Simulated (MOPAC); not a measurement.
# One shape, several levels: CH5ClGeO (SMILES [CH3][GeH]([OH])[Cl])

Aim: a comparison of 3 runs (PM6, PM6-D3H4, PM7) of CH5ClGeO. 

The results are computed with MOPAC 23.2.5.

4 further runs of the same task are left out: 1 that didn't finish, 3 set aside as unsound or not needed.

**1. The molecule**

CH5ClGeO: 9 atoms, total charge 0, spin state singlet. SMILES: `[CH3][GeH]([OH])[Cl]`. Geometry: a GFN2-xTB relaxation, a rough one for these elements and not checked as a minimum. This is one conformer, not always the lowest.

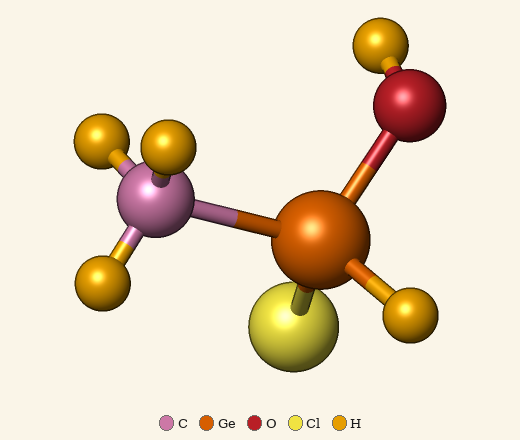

The structure, seen from a chosen angle (carbon pink, germanium orange, oxygen red, chlorine yellow, hydrogen amber).

**2. Energy and gradient at PM6 (run 1)**

File calc.mop:

```
PM6 1SCF BONDS GRADIENTS DISP AUX(PRECISION=6) THREADS=1
CH5ClGeO, PM6

C     -0.284440 1     1.206260 1    -0.362180 1
Ge    -0.291670 1    -0.665630 1     0.295360 1
O      1.242600 1    -1.106660 1     0.995290 1
Cl    -0.624300 1    -1.985080 1    -1.328320 1
H     -1.255460 1     1.480690 1    -0.760260 1
H     -0.032920 1     1.886350 1     0.445710 1
H      0.453960 1     1.315330 1    -1.153960 1
H     -1.222720 1    -0.992640 1     1.434830 1
H      2.014960 1    -1.138620 1     0.433550 1
```

Launch:

```sh
$ mopac calc.mop
```

calc.out:

```text
MOPAC v23.2.5
PM6 CALCULATION RESULTS
[...]
           Empirical Formula: C H5 O Ge Cl  =     9 atoms
      MOLECULAR POINT GROUP   :   C1
[...]
     SCF FIELD WAS ACHIEVED
[...]
                              SUM =        -89.12745 KCAL/MOL = FINAL HEAT OF FORMATION
          TOTAL ENERGY            =       -818.43871 EV
          ELECTRONIC ENERGY       =      -2248.13021 EV
          CORE-CORE REPULSION     =       1429.69151 EV
          COSMO AREA              =        122.69 SQUARE ANGSTROMS
          COSMO VOLUME            =        112.83 CUBIC ANGSTROMS
          GRADIENT NORM           =         70.13341          =       23.37780 PER ATOM
          IONIZATION POTENTIAL    =         10.558692 EV
          HOMO LUMO ENERGIES (EV) =        -10.559 -0.219
          NO. OF FILLED LEVELS    =         13
          MOLECULAR WEIGHT        =        141.0929         POINT GROUP:  C1
[...]
                             CARTESIAN COORDINATES
   1    C       -0.284440000     1.206260000    -0.362180000
   2   Ge       -0.291670000    -0.665630000     0.295360000
   3    O        1.242600000    -1.106660000     0.995290000
   4   Cl       -0.624300000    -1.985080000    -1.328320000
   5    H       -1.255460000     1.480690000    -0.760260000
   6    H       -0.032920000     1.886350000     0.445710000
   7    H        0.453960000     1.315330000    -1.153960000
   8    H       -1.222720000    -0.992640000     1.434830000
   9    H        2.014960000    -1.138620000     0.433550000
           Empirical Formula: C H5 O Ge Cl  =     9 atoms
      MOLECULAR POINT GROUP   :   C1
[...]
              NET ATOMIC CHARGES AND DIPOLE CONTRIBUTIONS
  ATOM NO.   TYPE          CHARGE      No. of ELECS.   s-Pop       p-Pop       d-Pop
    1          C          -0.717386        4.7174     1.10438     3.61301
    2         Ge           0.890951        3.1090     1.14067     1.96838
    3          O          -0.724171        6.7242     1.73017     4.99400
    4         Cl          -0.367262        7.3673     1.99652     5.36745     0.00329
    5          H           0.180806        0.8192     0.81919
    6          H           0.182129        0.8179     0.81787
    7          H           0.182420        0.8176     0.81758
    8          H           0.035887        0.9641     0.96411
    9          H           0.336626        0.6634     0.66337
 DIPOLE           X         Y         Z       TOTAL
 POINT-CHG.    -1.163     2.423     1.060     2.889
 HYBRID         0.731    -0.070    -0.675     0.997
 SUM           -0.432     2.353     0.385     2.423
[...]
 * JOB ENDED NORMALLY *
[...]
```

It took 0.04 s on 1 thread of Intel Xeon Platinum 8259CL at 2.50GHz (Skylake/Cascade Lake), shared host.

**3. Energy and gradient at PM6-D3H4 (run 2)**

File input.mop:

```
PM6-D3H4 1SCF BONDS GRADIENTS DISP THREADS=1 AUX(PRECISION=6)
CH5ClGeO charge 0

C     -0.284440 1     1.206260 1    -0.362180 1
Ge    -0.291670 1    -0.665630 1     0.295360 1
O      1.242600 1    -1.106660 1     0.995290 1
Cl    -0.624300 1    -1.985080 1    -1.328320 1
H     -1.255460 1     1.480690 1    -0.760260 1
H     -0.032920 1     1.886350 1     0.445710 1
H      0.453960 1     1.315330 1    -1.153960 1
H     -1.222720 1    -0.992640 1     1.434830 1
H      2.014960 1    -1.138620 1     0.433550 1
```

Launch:

```sh
$ mopac input.mop
```

input.out:

```text
MOPAC v23.2.5
PM6-D3H4 CALCULATION RESULTS
[...]
           Empirical Formula: C H5 O Ge Cl  =     9 atoms
      MOLECULAR POINT GROUP   :   C1
[...]
     SCF FIELD WAS ACHIEVED
[...]
                              SUM =        -84.14172 KCAL/MOL = FINAL HEAT OF FORMATION
          TOTAL ENERGY            =       -818.43871 EV
          ELECTRONIC ENERGY       =      -2248.13021 EV
          CORE-CORE REPULSION     =       1429.69151 EV
          COSMO AREA              =        122.69 SQUARE ANGSTROMS
          COSMO VOLUME            =        112.83 CUBIC ANGSTROMS
          GRADIENT NORM           =         75.27076          =       25.09025 PER ATOM
          IONIZATION POTENTIAL    =         10.558692 EV
          HOMO LUMO ENERGIES (EV) =        -10.559 -0.219
          NO. OF FILLED LEVELS    =         13
          MOLECULAR WEIGHT        =        141.0929         POINT GROUP:  C1
[...]
                             CARTESIAN COORDINATES
   1    C       -0.284440000     1.206260000    -0.362180000
   2   Ge       -0.291670000    -0.665630000     0.295360000
   3    O        1.242600000    -1.106660000     0.995290000
   4   Cl       -0.624300000    -1.985080000    -1.328320000
   5    H       -1.255460000     1.480690000    -0.760260000
   6    H       -0.032920000     1.886350000     0.445710000
   7    H        0.453960000     1.315330000    -1.153960000
   8    H       -1.222720000    -0.992640000     1.434830000
   9    H        2.014960000    -1.138620000     0.433550000
           Empirical Formula: C H5 O Ge Cl  =     9 atoms
      MOLECULAR POINT GROUP   :   C1
[...]
              NET ATOMIC CHARGES AND DIPOLE CONTRIBUTIONS
  ATOM NO.   TYPE          CHARGE      No. of ELECS.   s-Pop       p-Pop       d-Pop
    1          C          -0.717386        4.7174     1.10438     3.61301
    2         Ge           0.890951        3.1090     1.14067     1.96838
    3          O          -0.724171        6.7242     1.73017     4.99400
    4         Cl          -0.367262        7.3673     1.99652     5.36745     0.00329
    5          H           0.180806        0.8192     0.81919
    6          H           0.182129        0.8179     0.81787
    7          H           0.182420        0.8176     0.81758
    8          H           0.035887        0.9641     0.96411
    9          H           0.336626        0.6634     0.66337
 DIPOLE           X         Y         Z       TOTAL
 POINT-CHG.    -1.163     2.423     1.060     2.889
 HYBRID         0.731    -0.070    -0.675     0.997
 SUM           -0.432     2.353     0.385     2.423
[...]
 * JOB ENDED NORMALLY *
[...]
```

It took 0.06 s on 1 thread of Intel Xeon Platinum 8259CL at 2.50GHz (Skylake/Cascade Lake), shared host.

**4. Energy and gradient at PM7 (run 3)**

File job.mop:

```
PM7 1SCF DISP GRADIENTS BONDS AUX(PRECISION=9) THREADS=1
CH5ClGeO, PM7

C -0.284440 1 1.206260 1 -0.362180 1
Ge -0.291670 1 -0.665630 1 0.295360 1
O 1.242600 1 -1.106660 1 0.995290 1
Cl -0.624300 1 -1.985080 1 -1.328320 1
H -1.255460 1 1.480690 1 -0.760260 1
H -0.032920 1 1.886350 1 0.445710 1
H 0.453960 1 1.315330 1 -1.153960 1
H -1.222720 1 -0.992640 1 1.434830 1
H 2.014960 1 -1.138620 1 0.433550 1
```

Launch:

```sh
$ mopac job.mop
```

job.out:

```text
MOPAC v23.2.5
PM7 CALCULATION RESULTS
[...]
           Empirical Formula: C H5 O Ge Cl  =     9 atoms
      MOLECULAR POINT GROUP   :   C1
[...]
     SCF FIELD WAS ACHIEVED
[...]
                              SUM =        -89.44668 KCAL/MOL = FINAL HEAT OF FORMATION
          TOTAL ENERGY            =       -842.09322 EV
          ELECTRONIC ENERGY       =      -2226.30181 EV
          CORE-CORE REPULSION     =       1384.20858 EV
          COSMO AREA              =        122.69 SQUARE ANGSTROMS
          COSMO VOLUME            =        112.83 CUBIC ANGSTROMS
          GRADIENT NORM           =         56.11278          =       18.70426 PER ATOM
          IONIZATION POTENTIAL    =         10.365636 EV
          HOMO LUMO ENERGIES (EV) =        -10.366 -1.448
          NO. OF FILLED LEVELS    =         13
          MOLECULAR WEIGHT        =        141.0929         POINT GROUP:  C1
[...]
                             CARTESIAN COORDINATES
   1    C       -0.284440000     1.206260000    -0.362180000
   2   Ge       -0.291670000    -0.665630000     0.295360000
   3    O        1.242600000    -1.106660000     0.995290000
   4   Cl       -0.624300000    -1.985080000    -1.328320000
   5    H       -1.255460000     1.480690000    -0.760260000
   6    H       -0.032920000     1.886350000     0.445710000
   7    H        0.453960000     1.315330000    -1.153960000
   8    H       -1.222720000    -0.992640000     1.434830000
   9    H        2.014960000    -1.138620000     0.433550000
           Empirical Formula: C H5 O Ge Cl  =     9 atoms
      MOLECULAR POINT GROUP   :   C1
[...]
              NET ATOMIC CHARGES AND DIPOLE CONTRIBUTIONS
  ATOM NO.   TYPE          CHARGE      No. of ELECS.   s-Pop       p-Pop       d-Pop
    1          C          -0.528895        4.5289     1.05170     3.47720
    2         Ge           0.480969        3.5190     1.13836     2.38067
    3          O          -0.740817        6.7408     1.74973     4.99108
    4         Cl          -0.264817        7.2648     1.99331     5.26656     0.00494
    5          H           0.165315        0.8347     0.83468
    6          H           0.170507        0.8295     0.82949
    7          H           0.171075        0.8289     0.82893
    8          H           0.189256        0.8107     0.81074
    9          H           0.357409        0.6426     0.64259
 DIPOLE           X         Y         Z       TOTAL
 POINT-CHG.    -1.882     2.805     0.612     3.433
 HYBRID         0.804    -0.145    -0.304     0.872
 SUM           -1.078     2.660     0.308     2.887
[...]
 * JOB ENDED NORMALLY *
[...]
```

Wall time 0.04 s (1 thread of Intel Xeon Platinum 8259CL at 2.50GHz (Skylake/Cascade Lake), shared host).

**5. The series**

```
run     level  heat of formation (kcal/mol)  dipole moment (D)  HOMO energy (eV)  LUMO energy (eV)  wall time
  1       PM6                        -89.13               2.42            -10.56             -0.22     0.04 s
  2  PM6-D3H4                        -84.14               2.42            -10.56             -0.22     0.06 s
  3       PM7                        -89.45               2.89            -10.37             -1.45     0.04 s
```

**6. What came out**

| quantity | value |
| --- | --- |
| run 3: total energy | -30.94636 Eh |
| run 3: dipole moment | 2.89 D |
| run 3: HOMO energy | -10.37 eV |
| run 3: LUMO energy | -1.45 eV |
| run 3: HOMO–LUMO gap | 8.92 eV |
| run 3: dispersion energy | -1.66 kJ/mol |
| run 3: heat of formation at this unrelaxed shape | -89.4 kcal/mol |
| run 3: largest force on an atom | 1.595 eV/Å |

**Reading.** The dipole moment (its size) runs from 2.42 D (PM6) to 2.89 D (PM7). The HOMO–LUMO gap runs from 8.92 eV (PM7) to 10.34 eV (PM6). Force-field and semi-empirical energies have zeros of their own, so their totals don't compare. All runs together took 0.14 s, the longest 0.06 s.
